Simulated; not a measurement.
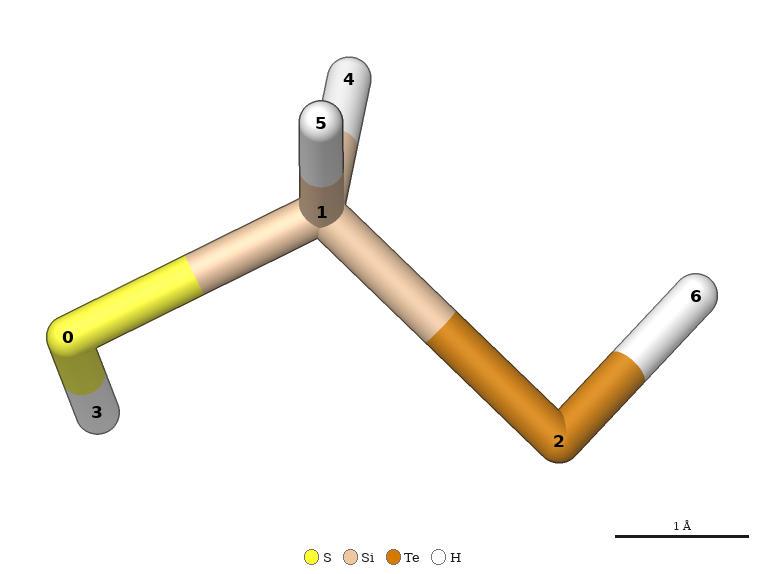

The structure as it stands in the input. Atoms are numbered from 0, in the order of the input.

Input file:

```yaml
crystal:
  periodic: [false, false, false]
  atoms:
    - {symbol: S, position_ang: [-2.136923, 0.162701, 0.033461]}
    - {symbol: Si, position_ang: [-0.042666, 0.539419, 0.165273]}
    - {symbol: Te, position_ang: [1.154231, -1.595911, 0.653254]}
    - {symbol: H, position_ang: [-2.019366, -0.751940, -0.944524]}
    - {symbol: H, position_ang: [0.527622, 1.108197, -1.081114]}
    - {symbol: H, position_ang: [0.067951, 1.528232, 1.264194]}
    - {symbol: H, position_ang: [2.510350, -1.058798, -0.136144]}
basis:
  gaussian: {orbitals: def2-SVP}
hamiltonian: {xc: {name: BLYP}}
md: {timestep: 0.5 fs, n_steps: 50, ensemble: nvt_nose_hoover, temperature: 700, initial_velocities: maxwell_boltzmann, seed: 868}
```

Command:

```sh
dft run in.yaml --threads 2 --pin off --events-out ev --progress --plain --max-ram 4352MiB
```

What the program printed (its end):

```
mean field -26064.15044652 eV, -957.8398619939 hartree, gradient 6.8e-6 eV, S^2 0.000000; 1 other end points of the search recorded, 0 dependent functions left out
the calculation of the forces begins
reference -26064.15076950 eV, -957.8398738633 hartree; 29, 29 occupied and 53, 53 virtual orbitals, 953 factors
md step    50: t =    25.00 fs  T =   369.1 K  F+E_penalty+E_count = -26064.15044652 eV  E_kin = 0.238581 eV  conserved = -26063.91666599 eV  (26 SCF iters)
Total energy: -26064.15076950 eV, -957.8398738633 hartree
Atom 0 at    -2.249978     0.152106     0.031716 Å, force     0.940253     0.424279    -0.030060 eV/Å
Atom 1 at     0.001245     0.588489     0.131020 Å, force    -0.665729     0.594795     0.952581 eV/Å
Atom 2 at     1.173190    -1.609551     0.663728 Å, force     0.448239    -0.214608    -0.332242 eV/Å
Atom 3 at    -2.363918    -0.056534    -1.319163 Å, force     0.232655    -0.034095     0.144301 eV/Å
Atom 4 at     0.610750     1.396136    -0.965938 Å, force    -0.098508    -0.211777    -0.438164 eV/Å
Atom 5 at     0.212186     1.544339     1.345143 Å, force    -0.422274    -0.638900    -0.535919 eV/Å
Atom 6 at     2.599942    -1.361748    -0.273703 Å, force    -0.434636     0.080307     0.239503 eV/Å
Dipole moment:     0.112362     0.050758    -0.248816 e Å
```

The calculation finished and met its thresholds.

The calculation behind this (7 atoms in its input) needed 62 s (wall time) on 2 threads of Arm Neoverse V1. The host was shared, so the time is rough. The program was a development build.
